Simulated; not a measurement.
## SiH5ClF2: nudged elastic band

- system: SiH5ClF2
- method: RKS PBE-D4/def2-SVP

It belongs to a series of runs on one base structure; here: band between the two ends. Figures and captions count atoms from 1; the log counts them from 0 in places.

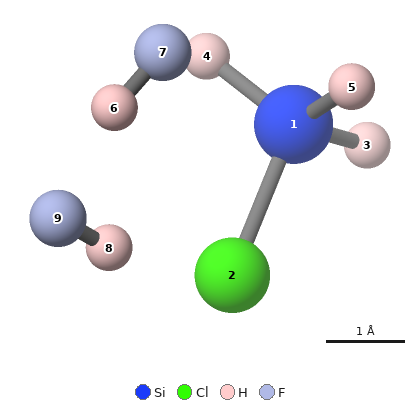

The starting structure (ball-and-stick view, seen at a tilt; atoms are numbered from 1 in the order of the input). Bond lengths as drawn: Cl–Si 2.13 Å, F–H 0.96 Å and H–Si 1.49 to 1.50 Å.

### Summary

- outcome: converged
- highest image above the start: 0.635 eV
- highest image above the end: 0.901 eV
- hardware: 2 threads of Arm Neoverse V1, 24 GiB of memory available, shared host
- wall time: 2.3 min (CPU time 4.5 min)
- peak memory: 0.12 GiB

Whether the highest image is a saddle point, and of what order, was not checked.

### Input file
```yaml
crystal:
  periodic: [false, false, false]
  atoms:
    - { symbol: Si, position_ang: [-0.234864, 0.981101, -1.032592] }
    - { symbol: Cl, position_ang: [1.134215, -0.648633, -1.182586] }
    - { symbol: H, position_ang: [-0.201406, 1.565141, -2.416063] }
    - { symbol: H, position_ang: [-1.588792, 0.432415, -0.733691] }
    - { symbol: H, position_ang: [0.289111, 1.962765, -0.040459] }
    - { symbol: H, position_ang: [-0.203385, -0.698382, 1.777285] }
    - { symbol: F, position_ang: [-0.575499, 0.18193, 1.713516] }
    - { symbol: H, position_ang: [0.823357, -1.726214, 0.525252] }
    - { symbol: F, position_ang: [0.557362, -2.050224, 1.389241] }
basis:
  gaussian: { orbitals: def2-SVP }
hamiltonian:
  xc: pbe
  dispersion: d4
neb:
  order_check: false
  images: 7
  f_tol: 0.05
  max_iterations: 60
  final_atoms:
    - { symbol: Si, position_ang: [-0.71854893, 1.1504681, -0.53815948] }
    - { symbol: Cl, position_ang: [2.06441537, -0.95135747, -0.77215729] }
    - { symbol: H, position_ang: [-0.71105287, 0.38122175, -1.81784419] }
    - { symbol: H, position_ang: [-1.89131927, 2.0818257, -0.4755818] }
    - { symbol: H, position_ang: [0.55600899, 1.87745602, -0.26407166] }
    - { symbol: H, position_ang: [-0.19473464, -1.19693337, 1.33227438] }
    - { symbol: F, position_ang: [-0.98003059, 0.07359792, 0.71923844] }
    - { symbol: H, position_ang: [1.46773393, -1.50823183, 0.27129221] }
    - { symbol: F, position_ang: [0.40762701, -1.90814782, 1.54491239] }
  initial_path:
    images:
      - { positions_ang: [[-0.234864, 0.981101, -1.032592], [1.134215, -0.648633, -1.182586], [-0.201406, 1.565141, -2.416063], [-1.588792, 0.432415, -0.733691], [0.289111, 1.962765, -0.040459], [-0.203385, -0.698382, 1.777285], [-0.575499, 0.18193, 1.713516], [0.823357, -1.726214, 0.525252], [0.557362, -2.050224, 1.389241]] }
      - { positions_ang: [[-0.28047383, 1.00121244, -0.95001484], [1.23443118, -0.6078641, -1.08928076], [-0.31435731, 1.27385221, -2.30486845], [-1.61185437, 0.76217805, -0.65348108], [0.37142566, 1.95629798, -0.07779861], [-0.22549743, -0.78887932, 1.65322499], [-0.65588327, 0.10286729, 1.49123406], [0.9282082, -1.68660568, 0.52702923], [0.55410017, -2.01315988, 1.40385847]] }
      - { positions_ang: [[-0.32608366, 1.02132389, -0.86743768], [1.33464736, -0.56709521, -0.99597553], [-0.42730862, 0.98256342, -2.1936739], [-1.63491673, 1.0919411, -0.57327116], [0.45374032, 1.94983096, -0.11513821], [-0.24760985, -0.87937663, 1.52916498], [-0.73626755, 0.02380457, 1.26895212], [1.0330594, -1.64699735, 0.52880646], [0.55083834, -1.97609576, 1.41847593]] }
      - { positions_ang: [[-0.3716935, 1.04143533, -0.78486052], [1.43486354, -0.52632631, -0.90267029], [-0.54025993, 0.69127463, -2.08247935], [-1.6579791, 1.42170415, -0.49306124], [0.53605498, 1.94336394, -0.15247782], [-0.26972228, -0.96987395, 1.40510496], [-0.81665182, -0.05525814, 1.04667017], [1.13791061, -1.60738903, 0.53058368], [0.5475765, -1.93903163, 1.4330934]] }
      - { positions_ang: [[-0.41730333, 1.06154678, -0.70228336], [1.53507972, -0.48555742, -0.80936506], [-0.65321124, 0.39998585, -1.9712848], [-1.68104147, 1.75146719, -0.41285132], [0.61836963, 1.93689693, -0.18981743], [-0.2918347, -1.06037126, 1.28104495], [-0.8970361, -0.13432085, 0.82438823], [1.24276181, -1.5677807, 0.53236091], [0.54431467, -1.90196751, 1.44771087]] }
      - { positions_ang: [[-0.49261473, 1.08377711, -0.66125239], [1.66741363, -0.60200743, -0.80006312], [-0.66767165, 0.39529482, -1.93292465], [-1.73361092, 1.83405682, -0.42853394], [0.60277947, 1.9220367, -0.20838098], [-0.26755969, -1.09451179, 1.29385231], [-0.91778472, -0.08234116, 0.79810078], [1.29900484, -1.55289348, 0.46709374], [0.51014276, -1.90351259, 1.47201125]] }
      - { positions_ang: [[-0.56792613, 1.10600744, -0.62022142], [1.79974754, -0.71845744, -0.79076117], [-0.68213205, 0.3906038, -1.8945645], [-1.78618037, 1.91664645, -0.44421656], [0.58718931, 1.90717647, -0.22694454], [-0.24328467, -1.12865232, 1.30665967], [-0.93853334, -0.03036147, 0.77181334], [1.35524787, -1.53800627, 0.40182656], [0.47597084, -1.90505766, 1.49631163]] }
      - { positions_ang: [[-0.64323753, 1.12823777, -0.57919045], [1.93208146, -0.83490745, -0.78145923], [-0.69659246, 0.38591277, -1.85620434], [-1.83874982, 1.99923608, -0.45989918], [0.57159915, 1.89231624, -0.2455081], [-0.21900966, -1.16279284, 1.31946702], [-0.95928196, 0.02161822, 0.74552589], [1.4114909, -1.52311905, 0.33655938], [0.44179893, -1.90660274, 1.52061201]] }
      - { positions_ang: [[-0.71854893, 1.1504681, -0.53815948], [2.06441537, -0.95135747, -0.77215729], [-0.71105287, 0.38122175, -1.81784419], [-1.89131927, 2.0818257, -0.4755818], [0.55600899, 1.87745602, -0.26407166], [-0.19473464, -1.19693337, 1.33227438], [-0.98003059, 0.07359792, 0.71923844], [1.46773393, -1.50823183, 0.27129221], [0.40762701, -1.90814782, 1.54491239]] }
```

Command:
```bash
dft run input.yaml --threads 2 --pin off --max-ram 3072MiB --backend cpu --events-out ev --progress --plain --runs-dir out
```

### What the program printed
```
Engine: dft, aarch64-unknown-linux-gnu
Functional definition: PBE
  parameter kappa = 0.804
  parameter beta = 0.06672455060314922
  exchange = pbe_x(kappa = kappa, mu = beta*pi^2/3)
  correlation = pbe_c(beta = beta)
977 factors; their error is unknown
mean field evaluation 1: about -25888.4613 eV, gradient 4.2e1 eV
mean field evaluation 2: about -25884.5332 eV, gradient 6.8e1 eV
mean field evaluation 4: about -25891.2687 eV, gradient 1.4e0 eV
mean field evaluation 8: about -25891.2734 eV, gradient 2.5e-2 eV
mean field evaluation 16: about -25891.2077 eV, gradient 7.3e-5 eV
mean field -25891.20771230 eV, -951.4843337359 hartree, gradient 7.3e-5 eV, S^2 0.000000; 0 other end points of the search recorded, 0 dependent functions left out
the calculation of the forces begins
reference -25891.20774194 eV, -951.4843348255 hartree; 27, 27 occupied and 62, 62 virtual orbitals, 977 factors
977 factors; their error is unknown
mean field evaluation 32: about -25891.4825 eV, gradient 3.5e-5 eV
mean field -25891.48245326 eV, -951.4944302802 hartree, gradient 3.5e-5 eV, S^2 0.000000; 0 other end points of the search recorded, 0 dependent functions left out
[... from here on the field's lines of each further geometry are left out, up to the last ...]
NEB iter   1: max|band force component| = 4.232e0 eV/Å  barrier→ = 1.6244 eV  barrier← = 1.8903 eV  Δτ_max = 0.1942 Å  (225 SCF iters)
NEB iter   2: max|band force component| = 1.437e0 eV/Å  barrier→ = 0.8521 eV  barrier← = 1.1180 eV  Δτ_max = 0.1964 Å  (193 SCF iters)
NEB iter   3: max|band force component| = 6.156e-1 eV/Å  barrier→ = 0.7010 eV  barrier← = 0.9669 eV  Δτ_max = 0.1938 Å  (194 SCF iters)
NEB iter   4: max|band force component| = 4.261e-1 eV/Å  barrier→ = 0.6989 eV  barrier← = 0.9648 eV  CI = image 4  Δτ_max = 0.1997 Å  (188 SCF iters)
NEB iter   5: max|band force component| = 4.415e-1 eV/Å  barrier→ = 0.6692 eV  barrier← = 0.9351 eV  CI = image 4  Δτ_max = 0.0994 Å  (191 SCF iters)
NEB iter   6: max|band force component| = 4.672e-1 eV/Å  barrier→ = 0.6657 eV  barrier← = 0.9316 eV  CI = image 4  Δτ_max = 0.0508 Å  (191 SCF iters)
NEB iter   7: max|band force component| = 2.086e-1 eV/Å  barrier→ = 0.6607 eV  barrier← = 0.9266 eV  CI = image 4  Δτ_max = 0.0715 Å  (193 SCF iters)
NEB iter   8: max|band force component| = 1.996e-1 eV/Å  barrier→ = 0.6544 eV  barrier← = 0.9203 eV  CI = image 4  Δτ_max = 0.0983 Å  (187 SCF iters)
NEB iter   9: max|band force component| = 1.400e-1 eV/Å  barrier→ = 0.6468 eV  barrier← = 0.9127 eV  CI = image 4  Δτ_max = 0.1004 Å  (189 SCF iters)
NEB iter  10: max|band force component| = 1.402e-1 eV/Å  barrier→ = 0.6418 eV  barrier← = 0.9077 eV  CI = image 4  Δτ_max = 0.1002 Å  (190 SCF iters)
NEB iter  11: max|band force component| = 1.393e-1 eV/Å  barrier→ = 0.6382 eV  barrier← = 0.9042 eV  CI = image 4  Δτ_max = 0.0502 Å  (190 SCF iters)
NEB iter  12: max|band force component| = 5.850e-2 eV/Å  barrier→ = 0.6362 eV  barrier← = 0.9021 eV  CI = image 4  Δτ_max = 0.0999 Å  (189 SCF iters)
NEB iter  13: max|band force component| = 3.049e-1 eV/Å  barrier→ = 0.6355 eV  barrier← = 0.9015 eV  CI = image 4  Δτ_max = 0.0500 Å  (194 SCF iters)
the calculation of the forces begins
reference -25891.48124411 eV, -951.4943858449 hartree; 27, 27 occupied and 62, 62 virtual orbitals, 977 factors
977 factors; their error is unknown
mean field evaluation 896: about -25890.5063 eV, gradient 6.8e0 eV
mean field -25890.55853105 eV, -951.4604767653 hartree, gradient 1.6e-5 eV, S^2 0.000000; 1 other end points of the search recorded, 0 dependent functions left out
the calculation of the forces begins
reference -25890.55856051 eV, -951.4604778477 hartree; 27, 27 occupied and 62, 62 virtual orbitals, 977 factors
NEB iter  14: max|band force component| = 4.912e-2 eV/Å  barrier→ = 0.6354 eV  barrier← = 0.9013 eV  CI = image 4  Δτ_max = 0.0000 Å  (374 SCF iters)
```

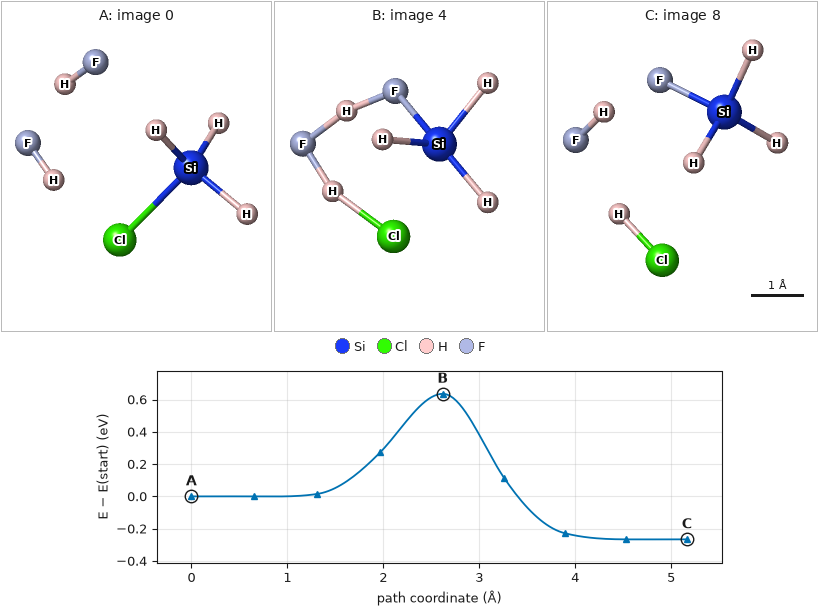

Images of the last band (counted from 0; ball-and-stick, seen at a tilt) above the energy along the path; the line is a cubic interpolation that uses the forces. The highest image is number 4, 0.635 eV above the start and 0.901 eV above the end (the climbing image); the end lies 0.266 eV below the start. The path is 5.16 Å long. The band converged in 14 iterations.

```
Total energy: -25890.71629798 eV, -951.4662745930 hartree
Atom 0 at    -0.413472     0.907590    -0.650218 Å, force     0.006354     0.009051     0.002939 eV/Å
Atom 1 at     1.024319    -1.026467    -1.027721 Å, force     0.003384    -0.003839    -0.001892 eV/Å
Atom 2 at    -0.206893     1.017035    -2.139454 Å, force    -0.003925    -0.003878     0.001257 eV/Å
Atom 3 at    -1.847114     1.352243    -0.519498 Å, force    -0.003080     0.001680     0.003965 eV/Å
Atom 4 at     0.551404     1.808038     0.053242 Å, force    -0.001090    -0.000395    -0.000876 eV/Å
Atom 5 at    -0.104122    -0.853385     1.343839 Å, force    -0.002800     0.005498    -0.007076 eV/Å
Atom 6 at    -0.868302    -0.149614     0.853239 Å, force    -0.002998    -0.003969    -0.005332 eV/Å
Atom 7 at     1.080263    -1.497428     0.502470 Å, force    -0.000549    -0.003147     0.011945 eV/Å
Atom 8 at     0.784017    -1.558113     1.584003 Å, force     0.004704    -0.001001    -0.004930 eV/Å
Dipole moment:    -0.014793     0.027378     0.121913 e Å
this run last wrote the band of iteration 14 to [file]
```

### The last band as extended XYZ (Å, eV, eV/Å)
```
9
Properties=species:S:1:pos:R:3:forces:R:3 image=0 energy=-25891.35168
Si   -0.2349    0.9811   -1.0326    0.0091  -0.0069  -0.0127
Cl    1.1342   -0.6486   -1.1826   -0.0059   0.0158  -0.0076
H    -0.2014    1.5651   -2.4161   -0.0006  -0.0079   0.0236
H    -1.5888    0.4324   -0.7337   -0.0030  -0.0026  -0.0003
H     0.2891    1.9628   -0.0405    0.0052  -0.0001  -0.0067
H    -0.2034   -0.6984    1.7773   -0.0060   0.0082  -0.0056
F    -0.5755    0.1819    1.7135    0.0074  -0.0159   0.0015
H     0.8234   -1.7262    0.5253   -0.0045  -0.0014   0.0201
F     0.5574   -2.0502    1.3892   -0.0018   0.0107  -0.0124
9
Properties=species:S:1:pos:R:3:forces:R:3 image=1 energy=-25891.35140
Si   -0.2481    0.9708   -1.0408   -0.0085   0.0068   0.0117
Cl    0.8692   -0.8275   -1.2990    0.0047   0.0111  -0.0107
H    -0.1000    1.6496   -2.3713    0.0055  -0.0104   0.0016
H    -1.6752    0.6137   -0.7978    0.0033   0.0022  -0.0007
H     0.4016    1.7804    0.0301   -0.0005  -0.0030  -0.0064
H    -0.2239   -0.7120    1.7744   -0.0057   0.0068  -0.0055
F    -0.7866    0.0515    1.6404    0.0000  -0.0034   0.0021
H     0.9418   -1.6453    0.5707   -0.0140  -0.0083  -0.0011
F     0.8213   -1.8814    1.4933    0.0154  -0.0018   0.0088
9
Properties=species:S:1:pos:R:3:forces:R:3 image=2 energy=-25891.33648
Si   -0.2617    0.9627   -0.9833    0.0330   0.0285  -0.0407
Cl    0.6187   -0.9606   -1.2790   -0.0336  -0.0015  -0.0064
H    -0.0281    1.5827   -2.3273    0.0312   0.0745  -0.0325
H    -1.7275    0.8756   -0.7378   -0.0192  -0.0683  -0.0074
H     0.5178    1.6979    0.0589   -0.0127  -0.0463  -0.0031
H    -0.2523   -0.7578    1.6681    0.0418  -0.0225   0.0517
F    -0.9523   -0.1499    1.4265   -0.0497   0.0452   0.0432
H     1.0511   -1.5742    0.6093    0.0056  -0.0040  -0.0211
F     1.0344   -1.6765    1.5645    0.0036  -0.0057   0.0164
9
Properties=species:S:1:pos:R:3:forces:R:3 image=3 energy=-25891.07946
Si   -0.3143    0.9294   -0.8238    0.0921   0.0177  -0.1777
Cl    0.7725   -0.9523   -1.1420   -0.2282   0.0615  -0.0838
H    -0.1329    1.2966   -2.2614    0.0815   0.2814  -0.1448
H    -1.7827    1.1153   -0.5819    0.0473  -0.2502  -0.0606
H     0.5530    1.7823    0.0460   -0.0023  -0.0269  -0.0021
H    -0.2170   -0.7880    1.4479   -0.0895   0.0493   0.1081
F    -0.9009   -0.1677    1.1091   -0.0530   0.0037   0.2355
H     1.0887   -1.5613    0.6203    0.0090  -0.0540   0.1180
F     0.9337   -1.6545    1.5856    0.1431  -0.0824   0.0073
9
Properties=species:S:1:pos:R:3:forces:R:3 image=4 energy=-25890.71627
Si   -0.4135    0.9076   -0.6502    0.0064   0.0091   0.0029
Cl    1.0243   -1.0265   -1.0277    0.0034  -0.0038  -0.0019
H    -0.2069    1.0170   -2.1395   -0.0039  -0.0039   0.0013
H    -1.8471    1.3522   -0.5195   -0.0031   0.0017   0.0040
H     0.5514    1.8080    0.0532   -0.0011  -0.0004  -0.0009
H    -0.1041   -0.8534    1.3438   -0.0028   0.0055  -0.0071
F    -0.8683   -0.1496    0.8532   -0.0030  -0.0040  -0.0053
H     1.0803   -1.4974    0.5025   -0.0005  -0.0031   0.0119
F     0.7840   -1.5581    1.5840    0.0047  -0.0010  -0.0049
9
Properties=species:S:1:pos:R:3:forces:R:3 image=5 energy=-25891.23517
Si   -0.5503    1.0343   -0.5724   -0.1963   0.1930   0.0998
Cl    1.2697   -1.1695   -1.0050    0.3427  -0.2412   0.0150
H    -0.2505    0.8567   -2.0323   -0.1076  -0.2529   0.1481
H    -1.9219    1.6137   -0.5300   -0.1118   0.4088   0.0099
H     0.5204    1.8522    0.0746   -0.0266   0.0616   0.0015
H    -0.0324   -0.9768    1.4264    0.1170  -0.1604   0.1338
F    -0.9175   -0.1594    0.5968   -0.0657  -0.0104  -0.3495
H     1.1782   -1.5056    0.3122    0.1404  -0.0242  -0.2699
F     0.7043   -1.5457    1.7296   -0.0921   0.0258   0.2114
9
Properties=species:S:1:pos:R:3:forces:R:3 image=6 energy=-25891.57965
Si   -0.6693    1.1216   -0.5475   -0.0285   0.0367  -0.0052
Cl    1.6425   -1.2684   -1.0030    0.0997  -0.0351   0.0046
H    -0.3947    0.7110   -1.9544   -0.0509  -0.0482   0.0169
H    -1.9312    1.9244   -0.4831   -0.0019   0.0953   0.0226
H     0.4808    1.8440    0.0816   -0.0081  -0.0117  -0.0081
H    -0.0941   -1.0537    1.4223    0.0065  -0.0342   0.0088
F    -1.0199   -0.1994    0.4252   -0.0267  -0.0178  -0.0239
H     1.3483   -1.5339    0.2631    0.0491  -0.0103  -0.0208
F     0.6376   -1.5456    1.7957   -0.0393   0.0252   0.0051
9
Properties=species:S:1:pos:R:3:forces:R:3 image=7 energy=-25891.61778
Si   -0.7221    1.1148   -0.5502    0.0022   0.0021   0.0084
Cl    1.9525   -1.1018   -0.8818   -0.0001  -0.0013   0.0042
H    -0.6576    0.5721   -1.9390   -0.0032  -0.0022  -0.0020
H    -1.8527    2.0892   -0.4072    0.0009   0.0003  -0.0005
H     0.5631    1.7134   -0.0786   -0.0023  -0.0012  -0.0033
H    -0.1806   -1.1300    1.3517    0.0069  -0.0104   0.0090
F    -1.1178   -0.1396    0.4914    0.0035   0.0024  -0.0053
H     1.4798   -1.4669    0.3011    0.0029   0.0033  -0.0031
F     0.5356   -1.6513    1.7125   -0.0108   0.0069  -0.0073
9
Properties=species:S:1:pos:R:3:forces:R:3 image=8 energy=-25891.61761
Si   -0.7185    1.1505   -0.5382    0.0103   0.0144  -0.0029
Cl    2.0644   -0.9514   -0.7722    0.0059   0.0046  -0.0115
H    -0.7111    0.3812   -1.8178   -0.0040   0.0020  -0.0028
H    -1.8913    2.0818   -0.4756   -0.0070   0.0041  -0.0073
H     0.5560    1.8775   -0.2641    0.0076   0.0111  -0.0079
H    -0.1947   -1.1969    1.3323    0.0043  -0.0047   0.0032
F    -0.9800    0.0736    0.7192   -0.0081  -0.0279   0.0182
H     1.4677   -1.5082    0.2713   -0.0052  -0.0082   0.0144
F     0.4076   -1.9081    1.5449   -0.0039   0.0046  -0.0034
```
